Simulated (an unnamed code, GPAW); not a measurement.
# A C7 chain between two Pd chains: relaxation, then transmission at several levels

Aim: the conductance of a C7 chain between two Pd chains after relaxation, and whether geometry, basis or functional moves it most.

Calculated with GPAW 26.7.0 and the unnamed code; unnamed-code plane waves; relaxation of the junction with the lead ends held; PAW set soft_1, in the first sound run; inputs show where later runs differ.

## (1) Set-up

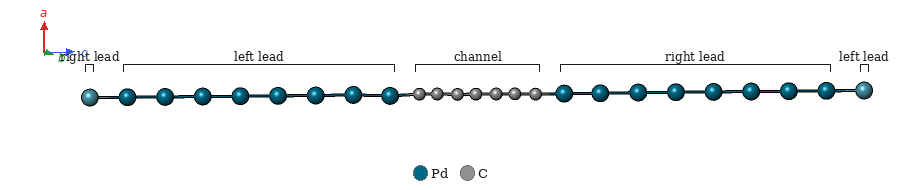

The starting structure, seen from the side, with the c axis across the page (palladium blue, carbon grey). Some periodic images of atoms are drawn too.

The cell holds 23 atoms: 16 Pd and 7 C. Its edges and angles: a = 9.000 Å, b = 9.000 Å, c = 48.927 Å, α = 90.0°, β = 90.0°, γ = 90.0°. Regions: left lead, 8 atoms (8 Pd); channel, 7 atoms (7 C); right lead, 8 atoms (8 Pd). Vacuum lies along a and b. The structure is stacked along c, and the current runs across the ab planes.

## (2) Relaxing the atoms

Transmission follows bond lengths closely, so the atoms between the held lead ends are relaxed first, from a slightly shaken start that lets symmetry break.

Contents of input.yaml:

```yaml
crystal:
  lattice:
    - [9.0, 0.0, 0.0]
    - [0.0, 9.0, 0.0]
    - [0.0, 0.0, 48.927]
  atoms:
    - { symbol: Pd, position: [0.5, 0.5, 0.0255482658] }
    - { symbol: Pd, position: [0.5, 0.5, 0.0766447974] }
    - { symbol: Pd, position: [0.5, 0.5, 0.1277413289] }
    - { symbol: Pd, position: [0.5, 0.5, 0.1788378605] }
    - { symbol: Pd, position: [0.5, 0.5, 0.2299343921] }
    - { symbol: Pd, position: [0.5, 0.5, 0.2810309236] }
    - { symbol: Pd, position: [0.501844202, 0.5007253354, 0.3320918981] }
    - { symbol: Pd, position: [0.492270213, 0.5014383139, 0.3819202405] }
    - { symbol: C, position: [0.5030330707, 0.5020198852, 0.4217181045] }
    - { symbol: C, position: [0.5027589945, 0.5009950482, 0.4460206013] }
    - { symbol: C, position: [0.498976459, 0.5050269076, 0.473379384] }
    - { symbol: C, position: [0.4992395873, 0.4975849517, 0.4985587205] }
    - { symbol: C, position: [0.4989781404, 0.5008551722, 0.5260834369] }
    - { symbol: C, position: [0.4988176385, 0.4979439495, 0.5514580402] }
    - { symbol: C, position: [0.4955194467, 0.5001739497, 0.5795941049] }
    - { symbol: Pd, position: [0.4974436237, 0.4998486942, 0.6185034086] }
    - { symbol: Pd, position: [0.4966910853, 0.4945961949, 0.6676108432] }
    - { symbol: Pd, position: [0.5, 0.5, 0.7189690764] }
    - { symbol: Pd, position: [0.5, 0.5, 0.7700656079] }
    - { symbol: Pd, position: [0.5, 0.5, 0.8211621395] }
    - { symbol: Pd, position: [0.5, 0.5, 0.8722586711] }
    - { symbol: Pd, position: [0.5, 0.5, 0.9233552026] }
    - { symbol: Pd, position: [0.5, 0.5, 0.9744517342] }
kpoints:
  mp_grid: { grid: [1, 1, 2] }
hamiltonian:
  xc: pbe
  pseudopotentials: { kind: paw, paw: { folder: soft_1 } }
scf:
  occupations: { method: fermi_dirac, width: 0.1 }
relax:
  f_tol: 0.03
  max_steps: 80
  constraints: [{ sites: [0, 1, 2, 3, 4, 5, 17, 18, 19, 20, 21, 22] }]
```

The run is started by

```console
$ dft run input.yaml --threads 4 --pin off --max-ram 8192MiB --backend cpu --events-out ev --progress --plain --runs-dir out
```

Numbers of over 12 decimals in the logs are rounded to 6 here.

Log:

```text
Engine: dft, x86_64-unknown-linux-gnu
Pseudopotentials: kind: paw
Pseudopotential: Pd, paw, valence charge 18, recommended cutoff 420 eV (normal), soft_1/Pd.paw
Pseudopotential: C, paw, valence charge 4, recommended cutoff 420 eV (normal), soft_1/C.paw
Functional definition: PBE
  parameter kappa = 0.804
  parameter beta = 0.066725
  exchange = pbe_x(kappa = kappa, mu = beta*pi^2/3)
  correlation = pbe_c(beta = beta)
Crystal: 23 atoms, lattice volume = 3963.087 Å³
Basis set: ecut = 420 eV, 77375 PW (Γ), exchange–correlation on 128×128×720 points (8 copies of the dense FFT grid, shifted against one another)
Bands: 190, of which v1, the nominal top of the filled ones, is band 158 counted from 1 (157 counted from 0)
Symmetry: 1 space group operations
Space group: P1 (ITA 1), of the structure as read, at distance tolerance 1.6e-4 Å
k-points: 2
Non-local potential: Pd, projectors of the file, l = 0: 2, l = 1: 2, l = 2: 2, l = 3: 1
Non-local potential: C, projectors of the file, l = 0: 2, l = 1: 2, l = 2: 1
PAW form: soft (Blöchl's): semilocal exchange-correlation on the pseudo side does not see the compensation charge
PAW one-centre angular grid: Pd, 590 points (default); XC on 64 Gauss nodes
PAW one-centre angular grid: C, 110 points (default); XC on 64 Gauss nodes
Initial density: superposition of atomic densities (neutral atoms: chi_scale 0, normalization atom)
Initial wavefunctions: pseudopotential atomic-orbital guess
Functional: x = pbe(κ = 0.804, μ = 0.219515), c = pbe(β = 0.066725)
SCF iter   1: F=—  HF=-113316.386668 eV  |F-HF|=—  |Δ(HF+E_count)|=         —  Δρ=6.11e-2  dr2=5.43e2  ethr=3.10e-3  ⟨swp⟩=11.5  Hψ=1969  notcnv=0
preconditioner: auto → LDOS  [metal: Δε(μ)=0.006 eV  Ē_g=3.880 eV  σ=0.100 eV  W_gap=0.01  n_scr=390 (ndim 8)  ℏωp=7.9 eV  f_vac=0.797  D(μ)=32.54/eV (n_scr^D=122)  β→1.0]
SCF iter   2: F=—  HF=-113281.551307 eV  |F-HF|=—  |Δ(HF+E_count)|=    3.48e1  Δρ=3.90e-2  dr2=7.19e1  ethr=3.10e-3  ⟨swp⟩=8.5  Hψ=1112  notcnv=0  defer=1
SCF iter   3: F=—  HF=-113279.089006 eV  |F-HF|=—  |Δ(HF+E_count)|=    2.46e0  Δρ=2.05e-2  dr2=2.76e1  ethr=3.10e-3  ⟨swp⟩=3.5  Hψ=1011  notcnv=0  defer=24
SCF iter   4: F=—  HF=-113274.980911 eV  |F-HF|=—  |Δ(HF+E_count)|=    4.11e0  Δρ=5.48e-3  dr2=2.13e0  ethr=3.10e-3  ⟨swp⟩=3.0  Hψ=674  notcnv=0  defer=16
SCF iter   5: F=—  HF=-113274.773747 eV  |F-HF|=—  |Δ(HF+E_count)|=   2.07e-1  Δρ=2.08e-3  dr2=3.48e-1  ethr=6.74e-4  ⟨swp⟩=2.0  Hψ=668  notcnv=0  defer=20
SCF iter   6: F=—  HF=-113274.802056 eV  |F-HF|=—  |Δ(HF+E_count)|=   2.83e-2  Δρ=1.22e-3  dr2=1.21e-1  ethr=1.10e-4  ⟨swp⟩=2.0  Hψ=587  notcnv=0  defer=20
SCF iter   7: F=—  HF=-113274.802093 eV  |F-HF|=—  |Δ(HF+E_count)|=   3.70e-5  Δρ=6.08e-4  dr2=2.85e-2  ethr=3.83e-5  ⟨swp⟩=2.0  Hψ=388  notcnv=0  defer=20
SCF iter   8: F=—  HF=-113274.801720 eV  |F-HF|=—  |Δ(HF+E_count)|=   3.74e-4  Δρ=3.12e-4  dr2=8.16e-3  ethr=9.01e-6  ⟨swp⟩=1.0  Hψ=360  notcnv=0  defer=20
SCF iter   9: F=—  HF=-113274.802530 eV  |F-HF|=—  |Δ(HF+E_count)|=   8.11e-4  Δρ=1.73e-4  dr2=2.24e-3  ethr=2.58e-6  ⟨swp⟩=1.5  Hψ=381  notcnv=0  defer=20
SCF iter  10: F=—  HF=-113274.802644 eV  |F-HF|=—  |Δ(HF+E_count)|=   1.13e-4  Δρ=7.04e-5  dr2=3.78e-4  ethr=7.08e-7  ⟨swp⟩=2.0  Hψ=534  notcnv=0  defer=20
SCF iter  11: F=—  HF=-113274.802671 eV  |F-HF|=—  |Δ(HF+E_count)|=   2.72e-5  Δρ=3.37e-5  dr2=9.25e-5  ethr=1.20e-7  ⟨swp⟩=2.0  Hψ=546  notcnv=0  defer=20
SCF iter  12: F=—  HF=-113274.802676 eV  |F-HF|=—  |Δ(HF+E_count)|=   5.53e-6  Δρ=2.06e-5  dr2=3.01e-5  ethr=2.93e-8  ⟨swp⟩=2.0  Hψ=549  notcnv=0  defer=20
SCF iter  13: F=-113274.802670 eV  HF=-113274.802678 eV  |F-HF|=7.10e-6  |Δ(HF+E_count)|=   1.11e-6  Δρ=1.07e-5  dr2=1.01e-5  ethr=7.12e-9  ⟨swp⟩=4.0  Hψ=1230  notcnv=0
SCF 1 converged in 13 iterations: F = -113274.802670 eV  dr2 = 1.01e-5
  greatest PAW one-centre occupation: 1.000 electrons in one spin orbital (limit 2), on the Pd atom at site 6 (counted from 0), in its partial waves of l = 0
relax step   1: F+E_penalty+E_count = -113274.80267042 eV  Δ(F+E_penalty+E_count) = +0.000e0 eV  max|allowed force component| = 7.519e0 eV/Å  Δτ_max = 0.0000 Å  (13 SCF iters, dr2 threshold 2.25e-5 eV, accepted)
Initial density: handed on by an earlier stage of this run
Initial wavefunctions: those handed on with the density
iter 1 solved again at ethr=7.71e-4 eV; its pass at ethr=3.10e-3 eV (dr2=2.44e0 eV) is discarded
SCF iter   1: F=—  HF=-113275.647037 eV  |F-HF|=—  |Δ(HF+E_count)|=         —  Δρ=4.56e-3  dr2=2.21e0  ethr=7.71e-4  ⟨swp⟩=1.0  Hψ=1195  notcnv=0  defer=20
preconditioner: auto → LDOS  [metal: Δε(μ)=0.027 eV  Ē_g=4.886 eV  σ=0.100 eV  W_gap=0.07  n_scr=390 (ndim 8)  ℏωp=8.1 eV  f_vac=0.788  D(μ)=49.27/eV (n_scr^D=210)  β→1.0]
SCF iter   2: F=—  HF=-113275.629333 eV  |F-HF|=—  |Δ(HF+E_count)|=   1.77e-2  Δρ=4.42e-3  dr2=2.61e0  ethr=7.00e-4  ⟨swp⟩=3.0  Hψ=800  notcnv=0  defer=20
SCF iter   3: F=—  HF=-113275.411128 eV  |F-HF|=—  |Δ(HF+E_count)|=   2.18e-1  Δρ=4.23e-4  dr2=1.23e-2  ethr=7.00e-4  ⟨swp⟩=2.0  Hψ=654  notcnv=0  defer=20
SCF iter   4: F=—  HF=-113275.411245 eV  |F-HF|=—  |Δ(HF+E_count)|=   1.18e-4  Δρ=1.91e-4  dr2=3.71e-3  ethr=3.88e-6  ⟨swp⟩=2.5  Hψ=570  notcnv=0  defer=20
SCF iter   5: F=—  HF=-113275.411257 eV  |F-HF|=—  |Δ(HF+E_count)|=   1.21e-5  Δρ=9.54e-5  dr2=8.89e-4  ethr=1.17e-6  ⟨swp⟩=2.0  Hψ=388  notcnv=0  defer=20
SCF iter   6: F=—  HF=-113275.411347 eV  |F-HF|=—  |Δ(HF+E_count)|=   8.98e-5  Δρ=4.85e-5  dr2=1.96e-4  ethr=2.81e-7  ⟨swp⟩=2.0  Hψ=378  notcnv=0  defer=20
SCF iter   7: F=-113275.411322 eV  HF=-113275.411370 eV  |F-HF|=4.73e-5  |Δ(HF+E_count)|=   2.24e-5  Δρ=2.64e-5  dr2=5.65e-5  ethr=3.16e-8  ⟨swp⟩=3.5  Hψ=1255  notcnv=0
SCF 2 converged in 7 iterations: F = -113275.411322 eV  dr2 = 5.65e-5
  greatest PAW one-centre occupation: 1.000 electrons in one spin orbital (limit 2), on the Pd atom at site 16 (counted from 0), in its partial waves of l = 0
relax step   2: F+E_penalty+E_count = -113275.41132236 eV  Δ(F+E_penalty+E_count) = -6.087e-1 eV  max|allowed force component| = 2.744e0 eV/Å  Δτ_max = 0.0561 Å  (7 SCF iters, dr2 threshold 1.00e-4 eV, accepted)
iter 1 solved again at ethr=7.56e-4 eV; its pass at ethr=3.10e-3 eV (dr2=2.39e0 eV) is discarded
SCF iter   1: F=—  HF=-113275.805095 eV  |F-HF|=—  |Δ(HF+E_count)|=         —  Δρ=4.63e-3  dr2=1.84e0  ethr=7.56e-4  ⟨swp⟩=1.0  Hψ=1233  notcnv=0  defer=20
eigensolver tolerance schedule: the retry pair's looser diagonalisation over-reported the residual by 0.30 of it (diagonalisation noise at 0.11 of the residual, at the tolerance the schedule requests for it); recorded, not acted on — ethr = c·dr2/N_el stays at c = 1.0e-1
[...]
SCF iter   6: F=—  HF=-113275.594012 eV  |F-HF|=—  |Δ(HF+E_count)|=   1.76e-4  Δρ=6.06e-5  dr2=2.82e-4  ethr=4.58e-7  ⟨swp⟩=2.0  Hψ=384  notcnv=0  defer=20
SCF iter   7: F=-113275.593974 eV  HF=-113275.594047 eV  |F-HF|=7.26e-5  |Δ(HF+E_count)|=   3.47e-5  Δρ=3.20e-5  dr2=8.75e-5  ethr=3.16e-8  ⟨swp⟩=3.5  Hψ=1427  notcnv=0
SCF 3 converged in 7 iterations: F = -113275.593974 eV  dr2 = 8.75e-5
relax step   3: F+E_penalty+E_count = -113275.59397430 eV  Δ(F+E_penalty+E_count) = -1.827e-1 eV  max|allowed force component| = 6.194e-1 eV/Å  Δτ_max = 0.1144 Å  (7 SCF iters, dr2 threshold 1.00e-4 eV, accepted)
[...]
relax step   4: F+E_penalty+E_count = -113275.67481164 eV  Δ(F+E_penalty+E_count) = -8.084e-2 eV  max|allowed force component| = 6.221e-1 eV/Å  Δτ_max = 0.2000 Å  (9 SCF iters, dr2 threshold 2.40e-5 eV, accepted)
[...]
relax step   5: F+E_penalty+E_count = -113275.75417278 eV  Δ(F+E_penalty+E_count) = -7.936e-2 eV  max|allowed force component| = 2.996e-1 eV/Å  Δτ_max = 0.1953 Å  (10 SCF iters, dr2 threshold 2.42e-5 eV, accepted)
[...]
relax step   6: F+E_penalty+E_count = -113275.77264875 eV  Δ(F+E_penalty+E_count) = -1.848e-2 eV  max|allowed force component| = 1.140e-1 eV/Å  Δτ_max = 0.2000 Å  (9 SCF iters, dr2 threshold 2.08e-5 eV, accepted)
[...]
relax step   7: F+E_penalty+E_count = -113275.77664263 eV  Δ(F+E_penalty+E_count) = -3.994e-3 eV  max|allowed force component| = 2.386e-2 eV/Å  Δτ_max = 0.0420 Å  (9 SCF iters, dr2 threshold 1.88e-6 eV, accepted)
[...]
relax step   8: F+E_penalty+E_count = -113275.77664316 eV  Δ(F+E_penalty+E_count) = -5.315e-7 eV  max|allowed force component| = 2.393e-2 eV/Å  Δτ_max = 0.0000 Å  (4 SCF iters, accepted)
[...]
relax step   9: F+E_penalty+E_count = -113275.77732760 eV  Δ(F+E_penalty+E_count) = -6.844e-4 eV  max|allowed force component| = 2.745e-2 eV/Å  Δτ_max = 0.0376 Å  (11 SCF iters, accepted)
SCF iter   1: F=—  HF=-113275.791490 eV  |F-HF|=—  |Δ(HF+E_count)|=         —  Δρ=1.64e-3  dr2=1.13e-1  ethr=3.70e-4  ⟨swp⟩=4.0  Hψ=803  notcnv=0  defer=25
preconditioner: auto → LDOS  [metal: Δε(μ)=0.060 eV  Ē_g=4.903 eV  σ=0.100 eV  W_gap=0.15  n_scr=390 (ndim 8)  ℏωp=8.1 eV  f_vac=0.786  D(μ)=49.17/eV (n_scr^D=210)  β→1.0]
SCF iter   2: F=—  HF=-113275.781388 eV  |F-HF|=—  |Δ(HF+E_count)|=   1.01e-2  Δρ=7.12e-4  dr2=5.73e-2  ethr=3.57e-5  ⟨swp⟩=2.0  Hψ=716  notcnv=0  defer=25
SCF iter   3: F=—  HF=-113275.777063 eV  |F-HF|=—  |Δ(HF+E_count)|=   4.33e-3  Δρ=2.72e-4  dr2=8.94e-3  ethr=1.81e-5  ⟨swp⟩=2.0  Hψ=635  notcnv=0  defer=25
SCF iter   4: F=—  HF=-113275.776524 eV  |F-HF|=—  |Δ(HF+E_count)|=   5.39e-4  Δρ=6.73e-5  dr2=5.27e-4  ethr=2.83e-6  ⟨swp⟩=2.0  Hψ=523  notcnv=0  defer=25
SCF iter   5: F=—  HF=-113275.776620 eV  |F-HF|=—  |Δ(HF+E_count)|=   9.59e-5  Δρ=3.90e-5  dr2=1.59e-4  ethr=1.67e-7  ⟨swp⟩=2.0  Hψ=640  notcnv=0  defer=25
SCF iter   6: F=—  HF=-113275.776651 eV  |F-HF|=—  |Δ(HF+E_count)|=   3.10e-5  Δρ=1.76e-5  dr2=2.93e-5  ethr=5.02e-8  ⟨swp⟩=2.0  Hψ=556  notcnv=0  defer=25
SCF iter   7: F=—  HF=-113275.777689 eV  |F-HF|=—  |Δ(HF+E_count)|=   1.04e-3  Δρ=1.16e-5  dr2=1.26e-5  ethr=9.26e-9  ⟨swp⟩=2.0  Hψ=544  notcnv=0  defer=25
SCF iter   8: F=—  HF=-113275.777690 eV  |F-HF|=—  |Δ(HF+E_count)|=   1.09e-6  Δρ=6.02e-6  dr2=3.00e-6  ethr=3.99e-9  ⟨swp⟩=2.0  Hψ=370  notcnv=0  defer=25
SCF iter   9: F=—  HF=-113275.777690 eV  |F-HF|=—  |Δ(HF+E_count)|=   1.62e-7  Δρ=2.74e-6  dr2=6.71e-7  ethr=9.51e-10  ⟨swp⟩=2.5  Hψ=532  notcnv=0  defer=25
SCF iter  10: F=—  HF=-113275.777690 eV  |F-HF|=—  |Δ(HF+E_count)|=   4.79e-7  Δρ=1.63e-6  dr2=2.00e-7  ethr=2.12e-10  ⟨swp⟩=2.0  Hψ=545  notcnv=0  defer=25
SCF iter  11: F=-113275.777690 eV  HF=-113275.777690 eV  |F-HF|=2.80e-8  |Δ(HF+E_count)|=   2.60e-8  Δρ=7.92e-7  dr2=5.59e-8  ethr=3.16e-11  ⟨swp⟩=4.0  Hψ=1153  notcnv=0
SCF 10 converged in 11 iterations: F = -113275.777690 eV  dr2 = 5.59e-8
relax step  10: F+E_penalty+E_count = -113275.77769010 eV  Δ(F+E_penalty+E_count) = -3.625e-4 eV  max|allowed force component| = 1.888e-2 eV/Å  Δτ_max = 0.0438 Å  (11 SCF iters, accepted)
SCF converged after 11 iterations
Free energy (F): -113275.777690 eV
Harris-Foulkes:  -113275.777690 eV  (|F-HF|=2.80e-8)
Internal energy: -113274.213646 eV  (E = F + TS)
E sigma→0 (E₀):  -113274.995668 eV
Entropy (-TS):   -1.564044 eV (-68.002 meV/atom)
Fermi energy:    -3.665135 eV
--- Per-component energies (eV) ---
  E_band       = -8932.038251
  E_kinetic    = 7794.360402
  E_local      = -112956.275510  (includes V_loc(G=0)·N_el)
  E_nonlocal   = 6140.972995
  E_hartree    = 50079.873903
  E_xc         = -2484.709715
  E_vxc        = -3120.943006  (∫ρ·V_xc dr)
  E_paw        = -61714.667378  (= ΣΔE_a)
  E_vpaw       = -6949.907800  (= ΣTr[D̂ρ^β])
  E_aug_tail   = 0.003873  (compensation charges beyond the density's cutoff)
  E_ewald      = -133.772216
  E_smearing   = -1.564044  (= −TS)
  E_closure    = 0.000000  (closes the sum)
  Σ components = -113275.777690   (vs F -113275.777690, Δ=0.00e0)
--- Forces (eV/Å), atoms counted from 1 ---
  atom   1  Pd    -0.00070999    -0.00006043    -0.00427815
  atom   2  Pd    -0.00065767    -0.00012506     0.00120166
  atom   3  Pd    -0.00100749     0.00002126     0.03718903
  atom   4  Pd    -0.00315613    -0.00012841    -0.03058938
  atom   5  Pd     0.01676382    -0.00173460     0.00997865
  atom   6  Pd    -0.01110763     0.00007257     0.18243319
  atom   7  Pd    -0.00328750     0.00155013     0.00391986
  atom   8  Pd     0.00387571    -0.00223961    -0.00966724
  atom   9  C      0.00116260     0.00578574     0.01568695
  atom  10  C     -0.00317757    -0.00794596    -0.01194375
  atom  11  C     -0.00046985     0.01511311     0.00380513
  atom  12  C      0.00250560    -0.01888221    -0.00506733
  atom  13  C     -0.00156767     0.01830068     0.00886661
  atom  14  C      0.00242491    -0.01068931    -0.00557104
  atom  15  C     -0.00456061     0.00087805     0.01093437
  atom  16  Pd     0.00325732     0.00182161    -0.00981158
  atom  17  Pd    -0.00185475    -0.00183505    -0.00093427
  atom  18  Pd     0.00380120     0.00715467    -0.18774906
  atom  19  Pd    -0.00520185    -0.01229471    -0.00053151
  atom  20  Pd     0.00155577     0.00277825     0.02539481
  atom  21  Pd     0.00051397     0.00105334    -0.03653975
  atom  22  Pd     0.00057201     0.00087321    -0.00092890
  atom  23  Pd     0.00033249     0.00053443     0.00418037
  max |Σ_I F_I| component: 2.13e-5 eV/Å
--- Relaxed structure (10 steps of the walk, 10 accepted, 0 SCFs on fresh bases) ---
  F+E_penalty+E_count = -113275.77769010 eV   max|allowed force component| = 1.888e-2 eV/Å
  atoms:
    - { symbol: Pd, position: [0.5, 0.5, 0.0255482658] }
    - { symbol: Pd, position: [0.5, 0.5, 0.0766447974] }
    - { symbol: Pd, position: [0.5, 0.5, 0.1277413289] }
    - { symbol: Pd, position: [0.5, 0.5, 0.178838] }
    - { symbol: Pd, position: [0.5, 0.5, 0.2299343921] }
    - { symbol: Pd, position: [0.5, 0.5, 0.2810309236] }
    - { symbol: Pd, position: [0.548553, 0.496137, 0.333277] }
    - { symbol: Pd, position: [0.440292, 0.500735, 0.383256] }
    - { symbol: C, position: [0.479697, 0.499276, 0.420539] }
    - { symbol: C, position: [0.491217, 0.499594, 0.446814] }
    - { symbol: C, position: [0.496206, 0.500358, 0.473363] }
    - { symbol: C, position: [0.499639, 0.502113, 0.499669] }
    - { symbol: C, position: [0.502320, 0.504516, 0.525974] }
    - { symbol: C, position: [0.505211, 0.508987, 0.552525] }
    - { symbol: C, position: [0.510467, 0.518690, 0.578804] }
    - { symbol: Pd, position: [0.526701, 0.552206, 0.616204] }
    - { symbol: Pd, position: [0.481475, 0.458960, 0.666526] }
    - { symbol: Pd, position: [0.5, 0.5, 0.7189690764] }
    - { symbol: Pd, position: [0.5, 0.5, 0.7700656079] }
    - { symbol: Pd, position: [0.5, 0.5, 0.821162] }
    - { symbol: Pd, position: [0.5, 0.5, 0.8722586711] }
    - { symbol: Pd, position: [0.5, 0.5, 0.9233552026] }
    - { symbol: Pd, position: [0.5, 0.5, 0.974452] }
```

Elapsed: 2.8 min, on 4 threads of Intel Xeon Platinum 8488C (Sapphire Rapids), shared host; peak memory 6.3 GiB; 11 min of CPU time.

Relaxation path:

| step | energy less that of the first step (eV) | largest force component (eV/Å) |
| --- | --- | --- |
| 1 | 0.0000 | 7.5195 |
| 2 | -0.6087 | 2.7440 |
| 3 | -0.7913 | 0.6194 |
| 4 | -0.8721 | 0.6221 |
| 5 | -0.9515 | 0.2996 |
| 6 | -0.9700 | 0.1140 |
| 7 | -0.9740 | 0.0239 |
| 8 | -0.9740 | 0.0239 |
| 9 | -0.9747 | 0.0274 |
| 10 | -0.9750 | 0.0189 |

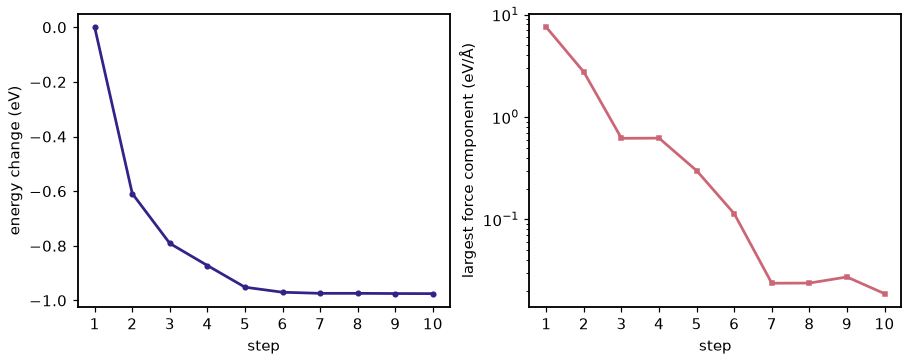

Energy and largest force along the relaxation.

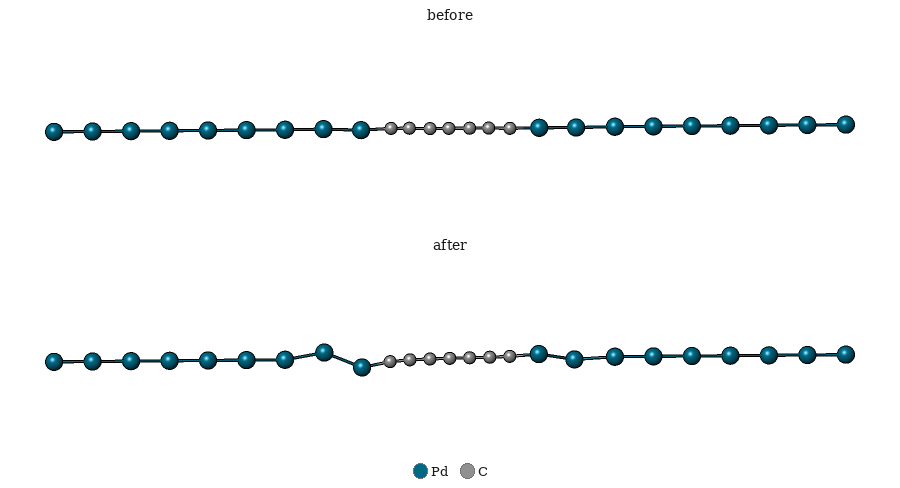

Before and after, at one scale.

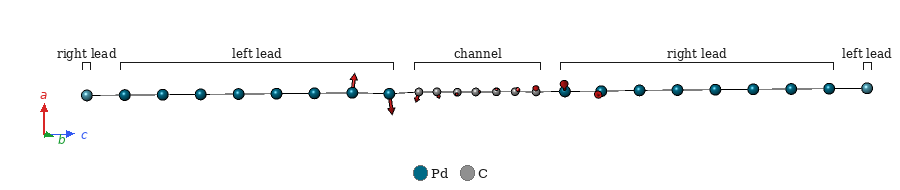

Displacements in the relaxation, exaggerated; the longest in the cell stands for 0.55 Å. Some periodic images of atoms are drawn too.

The atoms that moved most (Å):

| atom | dx | dy | dz | length |
| --- | --- | --- | --- | --- |
| Pd16 | 0.263 | 0.471 | -0.113 | 0.551 |
| Pd8 | -0.468 | -0.006 | 0.065 | 0.472 |
| Pd7 | 0.420 | -0.041 | 0.058 | 0.426 |
| Pd17 | -0.137 | -0.321 | -0.053 | 0.353 |
| C9 | -0.210 | -0.025 | -0.058 | 0.219 |
| C15 | 0.135 | 0.167 | -0.039 | 0.218 |
| C14 | 0.058 | 0.099 | 0.052 | 0.126 |
| C10 | -0.104 | -0.013 | 0.039 | 0.112 |

Numbers from this step:

```yaml
free_energy: -113275.7777 eV
smearing_term_ts: 1.564 eV
symmetry_operations: 1
```

The relaxation lowered the energy of the cell by 0.975 eV.

(Continued in part 2 of 5.)

[Logs are printed without paths, hosts, clocks, repeated set-up lines and the standing remarks that a program may print on its own settings, such as how far it seeks lower states.]

[Hosts, paths, dates, database ids (printed as entryN), source tags and the programs' standing remarks are cut or masked in the printed files.]
